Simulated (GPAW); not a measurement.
# Work function of IrCl3 monolayer at several levels, part 2 of 3

Wanted: work functions and dipole of IrCl3 monolayer, with the cost of each level. Where a layer proves gapped, the work function hangs on where the smearing puts the Fermi level, and the band edges take its place.

GPAW 26.7.0; GPAW, PAW setups; layer in a repeated cell with vacuum, relaxation of atoms and in-plane cell (the session's first sound run).

So far, upper work function (eV): step 3 (the slab's potential, PBE, GPAW) 5.17; step 4 (GPAW, PAW setups) 5.42.

### Step 5. Self-consistent run: xc = "revPBE"

Level of this step: GPAW, PAW setups; slab in vacuum (GPAW).

The same geometry under revPBE, to see how far the functional moves the levels against the vacuum.

run.py

```python
import json
import numpy as np
from ase import Atoms
from gpaw import GPAW, PW

slab = Atoms(
    ['Cl', 'Cl', 'Cl', 'Ir', 'Ir', 'Cl', 'Cl', 'Cl'],
    positions=[
        [3.95632, -0.00000, 7.00000],
        [-1.97816, 3.42628, 7.00000],
        [1.08452, 1.87845, 7.00000],
        [-0.00000, 3.53648, 8.29532],
        [3.06269, 1.76825, 8.29532],
        [2.16906, -0.00000, 9.59064],
        [-1.08452, 1.87845, 9.59064],
        [1.97816, 3.42628, 9.59064]],
    cell=[[6.12537, -0.0, 0.0], [-3.06268, 5.30473, 0.0], [0.0, 0.0, 16.5906]],
    pbc=[True, True, False])

slab.calc = GPAW(mode=PW(400), xc='revPBE', kpts={'size': (6, 6, 1), 'gamma': True},
                 occupations={'name': 'fermi-dirac', 'width': 0.05}, nbands='160%',
                 convergence={'density': 1e-05}, maxiter=200,
                 poissonsolver={'dipolelayer': 'xy'},
                 symmetry={'tolerance': 1e-3}, txt='slab.txt')
result = {}
energy = slab.get_potential_energy()
fermi = slab.calc.get_fermi_level()
v = slab.calc.get_electrostatic_potential().mean((0, 1)) - fermi
n = slab.calc.get_pseudo_density().mean((0, 1))
L = slab.cell[2, 2]
z = np.arange(len(v)) * L / len(v)
low, high = slab.positions[:, 2].min(), slab.positions[:, 2].max()
below, above = np.interp([low - 4.8, high + 4.8], z, v)
slopes = [np.interp(x, z, np.gradient(v, z)) for x in (low - 4.8, high + 4.8)]
eps = np.array([[slab.calc.get_eigenvalues(k, s) for k in range(len(slab.calc.get_ibz_k_points()))]
                for s in range(slab.calc.get_number_of_spins())]) - fermi
top, bottom = eps[eps < 0].max(), eps[eps > 0].min()
dipole = slab.get_dipole_moment()[2]
print(f'energy {energy:.4f} eV, Fermi level {fermi:.4f} eV, dipole {dipole:.5f} e A')
print(f'potential 4.8 A off the faces, from the Fermi level: lower {below:.4f} eV, upper {above:.4f} eV')
print(f'slope of the potential there: lower {slopes[0]:.5f}, upper {slopes[1]:.5f} eV/A')
print(f'nearest levels on the mesh: {top:.4f} and {bottom:.4f} eV')
print('magnetic moment', round(slab.get_magnetic_moment(), 3))
result.update(energy=energy, fermi=fermi, dipole=dipole, below=below, above=above, slopes=slopes, edges=[top, bottom],
              z=z.tolist(), v=v.tolist(), n=n.tolist(), positions=slab.positions.tolist(),
              forces=slab.get_forces(apply_constraint=False).tolist(), moments=slab.get_magnetic_moments().tolist())
json.dump(result, open('result.json', 'w'))
```

On the command line:

```sh
$ OMP_NUM_THREADS=1 OPENBLAS_NUM_THREADS=1 python run.py
```

What it wrote:

```text
energy -31.0853 eV, Fermi level -1.7831 eV, dipole 0.00126 e A
potential 4.8 A off the faces, from the Fermi level: lower 5.0766 eV, upper 5.0700 eV
slope of the potential there: lower -0.00007, upper 0.00007 eV/A
nearest levels on the mesh: -0.9986 and 1.0210 eV
magnetic moment 0.0
```

Wall time 63 s (1 thread of AMD EPYC 9B14 (Zen 4), shared host); peak memory 0.34 GiB.

Numbers from this step:

```yaml
dipole_along_the_normal: 0.001265 e·Å
levels_nearest_the_fermi_level_on_the_mesh: -0.9986, 1.021 eV from the Fermi level
upper_work_function: 5.070 eV
lower_work_function: 5.077 eV
upper_ionisation_energy: 6.069 eV
```

Table of electrostatic potential energy of an electron (without an applied field's), less the Fermi level, planar mean by z:

```
z (Å)  electrostatic potential energy of an electron (without an applied field's), less the Fermi level, planar mean (eV)
    0                                                                                                                5.07
    1                                                                                                                5.08
    2                                                                                                                5.08
    3                                                                                                                5.08
    4                                                                                                                5.07
    5                                                                                                                5.02
    6                                                                                                                3.65
    7                                                                                                               -14.7
    8                                                                                                               -8.06
    9                                                                                                               -5.28
   10                                                                                                               -4.78
   11                                                                                                                4.71
   12                                                                                                                5.06
   13                                                                                                                5.07
   14                                                                                                                5.07
   15                                                                                                                5.07
   16                                                                                                                5.07
```

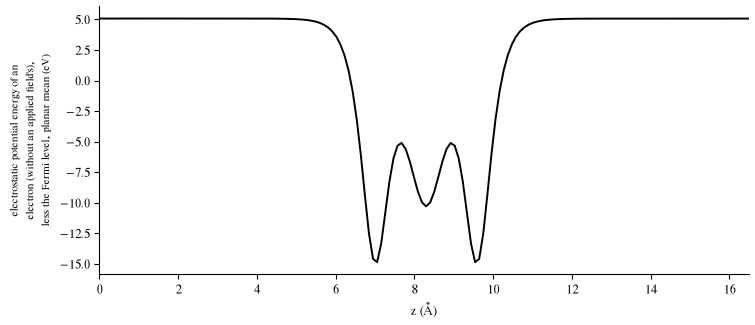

Electrostatic potential energy of an electron (without an applied field's), less the Fermi level, planar mean, plotted against z.

The highest filled level lies 0.999 eV under the Fermi level, so the ionisation energy from the upper face is 5.070 + 0.999 = 6.069 eV, against 6.151 eV in the base run.

### Step 6. Self-consistent run: xc = "vdW-DF2"

The same geometry under vdW-DF2, to see how far the functional moves the levels against the vacuum (the van der Waals functionals take revPBE setups).

Edit run.py of step 5 so:

```diff
@@ -19,3 +19,3 @@
 
-slab.calc = GPAW(mode=PW(400), xc='revPBE', kpts={'size': (6, 6, 1), 'gamma': True},
+slab.calc = GPAW(mode=PW(400), xc='vdW-DF2', kpts={'size': (6, 6, 1), 'gamma': True},
                  occupations={'name': 'fermi-dirac', 'width': 0.05}, nbands='160%',
```

What it wrote:

```text
energy -521.0924 eV, Fermi level -2.2049 eV, dipole 0.00126 e A
potential 4.8 A off the faces, from the Fermi level: lower 5.5964 eV, upper 5.5898 eV
slope of the potential there: lower -0.00020, upper 0.00021 eV/A
nearest levels on the mesh: -1.0047 and 1.0327 eV
magnetic moment 0.0
```

It took 78 s on 1 thread; peak memory 0.7 GiB.

This step gave:

| Quantity | Value |
| --- | --- |
| levels nearest the Fermi level on the mesh | -1.005, 1.033 eV from the Fermi level |
| upper work function | 5.590 eV |
| lower work function | 5.596 eV |
| upper ionisation energy | 6.595 eV |

The highest filled level lies 1.00 eV under the Fermi level, so the ionisation energy from the upper face is 5.590 + 1.00 = 6.595 eV, against 6.151 eV in the base run.

### Step 7. Self-consistent run: xc = "LDA"

The same geometry under LDA, to see how far the functional moves the levels against the vacuum.

Edit run.py of step 6 so:

```diff
@@ -19,3 +19,3 @@
 
-slab.calc = GPAW(mode=PW(400), xc='vdW-DF2', kpts={'size': (6, 6, 1), 'gamma': True},
+slab.calc = GPAW(mode=PW(400), xc='LDA', kpts={'size': (6, 6, 1), 'gamma': True},
                  occupations={'name': 'fermi-dirac', 'width': 0.05}, nbands='160%',
```

What it wrote:

```text
energy -38.8320 eV, Fermi level -2.1302 eV, dipole 0.00127 e A
potential 4.8 A off the faces, from the Fermi level: lower 5.4244 eV, upper 5.4178 eV
slope of the potential there: lower -0.00006, upper 0.00006 eV/A
nearest levels on the mesh: -0.9188 and 0.9426 eV
magnetic moment 0.0
```

Run time: 56 s. Hardware: 1 thread; peak memory 0.33 GiB.

This step gave:

```yaml
dipole_along_the_normal: 0.001267 e·Å
levels_nearest_the_fermi_level_on_the_mesh: -0.9188, 0.9426 eV from the Fermi level
upper_work_function: 5.418 eV
lower_work_function: 5.424 eV
upper_ionisation_energy: 6.337 eV
```

The highest filled level lies 0.919 eV under the Fermi level, so the ionisation energy from the upper face is 5.418 + 0.919 = 6.337 eV, against 6.151 eV in the base run.

### Step 8. Self-consistent run: xc = "RPBE"

The same geometry under RPBE, to see how far the functional moves the levels against the vacuum.

Edit run.py of step 7 so:

```diff
@@ -19,3 +19,3 @@
 
-slab.calc = GPAW(mode=PW(400), xc='LDA', kpts={'size': (6, 6, 1), 'gamma': True},
+slab.calc = GPAW(mode=PW(400), xc='RPBE', kpts={'size': (6, 6, 1), 'gamma': True},
                  occupations={'name': 'fermi-dirac', 'width': 0.05}, nbands='160%',
```

What it wrote:

```text
energy -30.8246 eV, Fermi level -1.7870 eV, dipole 0.00126 e A
potential 4.8 A off the faces, from the Fermi level: lower 5.0896 eV, upper 5.0830 eV
slope of the potential there: lower -0.00007, upper 0.00007 eV/A
nearest levels on the mesh: -0.9993 and 1.0265 eV
magnetic moment 0.0
```

Run time: 63 s. Hardware: 1 thread; peak memory 0.34 GiB.

Numbers from this step:

* dipole along the normal: 0.001265 e·Å
* levels nearest the Fermi level on the mesh: -0.9993, 1.026 eV from the Fermi level
* upper work function: 5.083 eV
* lower work function: 5.090 eV
* upper ionisation energy: 6.082 eV

The electrostatic potential energy of an electron (without an applied field's), less the Fermi level, planar mean by z:

```
z (Å)  electrostatic potential energy of an electron (without an applied field's), less the Fermi level, planar mean (eV)
    0                                                                                                                5.09
    1                                                                                                                5.09
    2                                                                                                                5.09
    3                                                                                                                5.09
    4                                                                                                                5.09
    5                                                                                                                5.04
    6                                                                                                                3.65
    7                                                                                                               -14.7
    8                                                                                                               -8.08
    9                                                                                                               -5.30
   10                                                                                                               -4.79
   11                                                                                                                4.72
   12                                                                                                                5.07
   13                                                                                                                5.08
   14                                                                                                                5.08
   15                                                                                                                5.08
   16                                                                                                                5.08
```

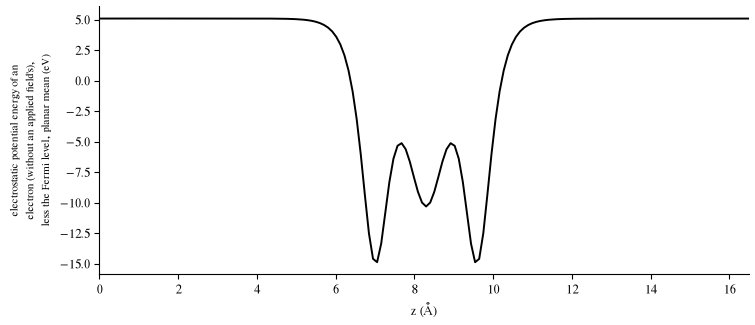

Electrostatic potential energy of an electron (without an applied field's), less the Fermi level, planar mean against z.

The highest filled level lies 0.999 eV under the Fermi level, so the ionisation energy from the upper face is 5.083 + 0.999 = 6.082 eV, against 6.151 eV in the base run.

### Step 9. Real-space grid: mode = "fd"

A real-space grid is a second complete basis, so it checks the plane-wave result.

Edit run.py of step 8 so:

```diff
@@ -3,3 +3,3 @@
 from ase import Atoms
-from gpaw import GPAW, PW
+from gpaw import GPAW
 
@@ -19,3 +19,3 @@
 
-slab.calc = GPAW(mode=PW(400), xc='RPBE', kpts={'size': (6, 6, 1), 'gamma': True},
+slab.calc = GPAW(mode='fd', h=0.18, xc='PBE', kpts={'size': (6, 6, 1), 'gamma': True},
                  occupations={'name': 'fermi-dirac', 'width': 0.05}, nbands='160%',
```

What it wrote:

```text
energy -33.4403 eV, Fermi level -5.1741 eV, dipole 0.00120 e A
potential 4.8 A off the faces, from the Fermi level: lower 5.1774 eV, upper 5.1708 eV
slope of the potential there: lower -0.00003, upper 0.00003 eV/A
nearest levels on the mesh: -0.9798 and 1.0061 eV
magnetic moment 0.0
```

It took 3.9 min on 1 thread; peak memory 1.1 GiB.

Numbers from this step:

| Property | Result |
| --- | --- |
| dipole along the normal | 0.001198 e·Å |
| levels nearest the Fermi level on the mesh | -0.9798, 1.006 eV from the Fermi level |
| upper work function | 5.171 eV |
| lower work function | 5.177 eV |
| upper ionisation energy | 6.151 eV |

Electrostatic potential energy of an electron (without an applied field's), less the Fermi level, planar mean against z:

```
z (Å)  electrostatic potential energy of an electron (without an applied field's), less the Fermi level, planar mean (eV)
    0                                                                                                                5.17
    1                                                                                                                5.18
    2                                                                                                                5.18
    3                                                                                                                5.18
    4                                                                                                                5.18
    5                                                                                                                5.13
    6                                                                                                                3.73
    7                                                                                                               -14.7
    8                                                                                                               -7.98
    9                                                                                                               -5.18
   10                                                                                                               -4.64
   11                                                                                                                4.81
   12                                                                                                                5.16
   13                                                                                                                5.17
   14                                                                                                                5.17
   15                                                                                                                5.17
   16                                                                                                                5.17
```

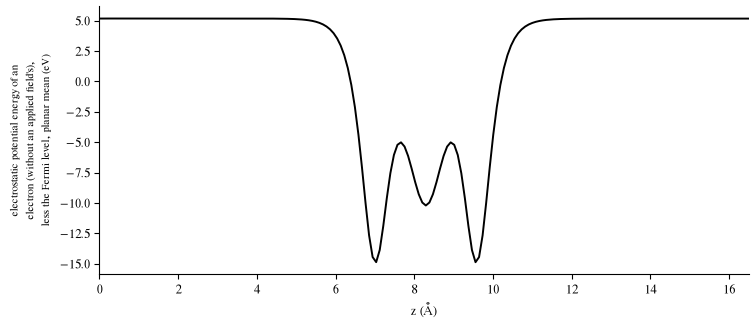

Electrostatic potential energy of an electron (without an applied field's), less the Fermi level, planar mean against z.

The highest filled level lies 0.980 eV under the Fermi level, so the ionisation energy from the upper face is 5.171 + 0.980 = 6.151 eV, against 6.151 eV in the base run.

### Step 10. Atomic orbitals: mode = "lcao"

Atom-centred orbitals end a few angstrom from the surface, which tests how much the density's tail matters.

Edit run.py of step 9 so:

```diff
@@ -19,4 +19,4 @@
 
-slab.calc = GPAW(mode='fd', h=0.18, xc='PBE', kpts={'size': (6, 6, 1), 'gamma': True},
-                 occupations={'name': 'fermi-dirac', 'width': 0.05}, nbands='160%',
+slab.calc = GPAW(mode='lcao', basis='dzp', h=0.18, xc='PBE', kpts={'size': (6, 6, 1), 'gamma': True},
+                 occupations={'name': 'fermi-dirac', 'width': 0.05}, nbands='120%',
                  convergence={'density': 1e-05}, maxiter=200,
```

What it wrote:

```text
energy -30.5753 eV, Fermi level -4.9272 eV, dipole 0.00120 e A
potential 4.8 A off the faces, from the Fermi level: lower 4.9305 eV, upper 4.9239 eV
slope of the potential there: lower -0.00000, upper 0.00000 eV/A
nearest levels on the mesh: -0.9836 and 1.0133 eV
magnetic moment 0.0
```

Elapsed: 33 s, on 1 thread; peak memory 0.39 GiB.

Numbers from this step:

* levels nearest the Fermi level on the mesh: -0.9836, 1.013 eV from the Fermi level
* upper work function: 4.924 eV
* lower work function: 4.931 eV
* upper ionisation energy: 5.907 eV

Table of electrostatic potential energy of an electron (without an applied field's), less the Fermi level, planar mean by z:

```
z (Å)  electrostatic potential energy of an electron (without an applied field's), less the Fermi level, planar mean (eV)
    0                                                                                                                4.93
    1                                                                                                                4.93
    2                                                                                                                4.93
    3                                                                                                                4.93
    4                                                                                                                4.93
    5                                                                                                                4.91
    6                                                                                                                3.61
    7                                                                                                               -14.8
    8                                                                                                               -8.12
    9                                                                                                               -5.33
   10                                                                                                               -4.73
   11                                                                                                                4.65
   12                                                                                                                4.92
   13                                                                                                                4.92
   14                                                                                                                4.92
   15                                                                                                                4.92
   16                                                                                                                4.92
```

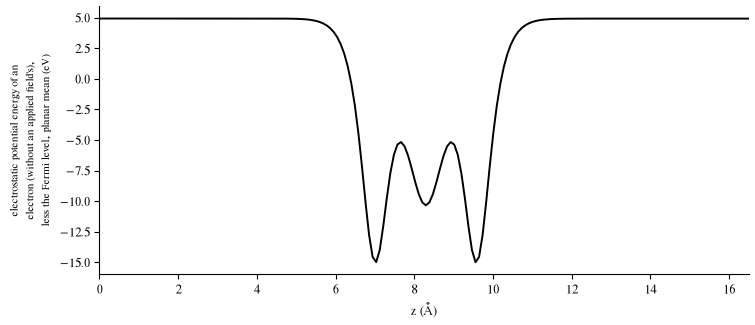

Electrostatic potential energy of an electron (without an applied field's), less the Fermi level, planar mean, plotted against z.

The highest filled level lies 0.984 eV under the Fermi level, so the ionisation energy from the upper face is 4.924 + 0.984 = 5.907 eV, against 6.151 eV in the base run.

(Continued in part 3 of 3.)

[Logs are printed without paths, hosts, clocks, repeated set-up lines and the standing remarks that a program may print on its own settings, such as how far it seeks lower states.]

[Hosts, paths, dates, database ids (printed as entryN), source tags and the programs' standing remarks are cut or masked in the printed files.]
